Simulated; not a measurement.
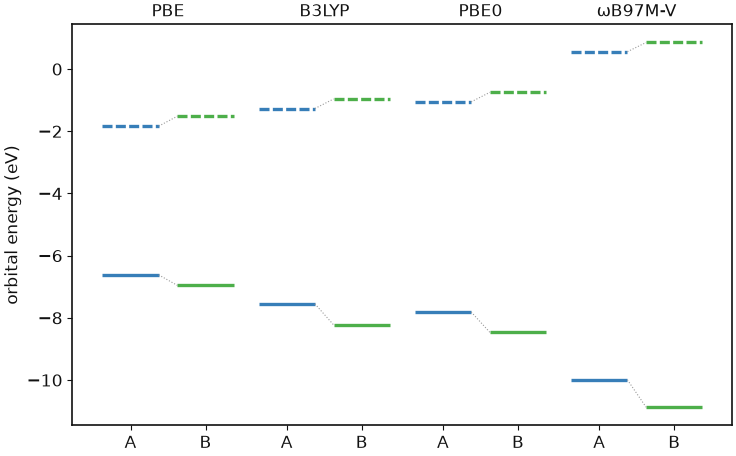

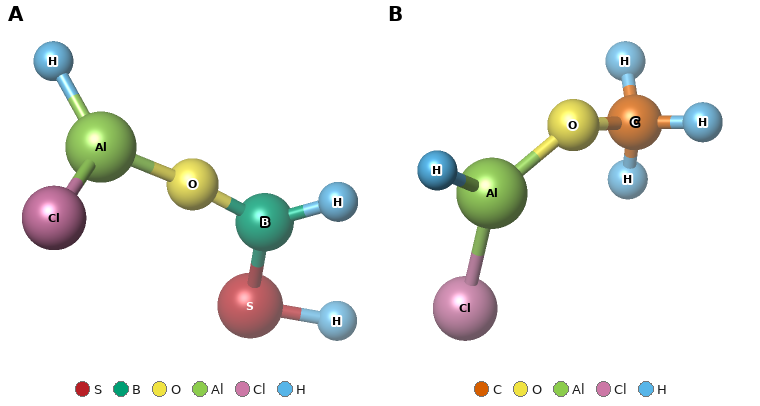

One change: A, AlBH₃SOCl (SMILES SB[O][AlH][Cl]), becomes B, CH₄AlClO (SMILES C[O][AlH][Cl]). BH₂S (bound through B) on O is replaced by CH₃. HOMO (solid) and LUMO (dashed) computed in def2-TZVPP at PBE0-D4/def2-TZVP geometries, both minima by their frequencies, gas phase. Empty levels above zero depend strongly on the basis.

What does the change do to HOMO and LUMO?

Answer. PBE: the HOMO falls by 0.34 eV, the LUMO rises by 0.32 eV, and the separation goes from 4.78 to 5.44 eV. B3LYP: the HOMO falls by 0.68 eV, the LUMO rises by 0.31 eV, and the separation goes from 6.28 to 7.27 eV. PBE0: the HOMO falls by 0.66 eV, the LUMO rises by 0.31 eV, and the separation goes from 6.75 to 7.72 eV. ωB97M-V: the HOMO falls by 0.88 eV, the LUMO rises by 0.30 eV, and the separation goes from 10.55 to 11.73 eV.

Do the functionals agree on the effect?

Answer. They agree on the direction for both levels; the HOMO shift lies between −0.88 and −0.34 eV and the LUMO shift between 0.30 and 0.32 eV, while the separations themselves differ by up to 6.3 eV between functionals.

Known limits of this run: one conformer of each flexible molecule.
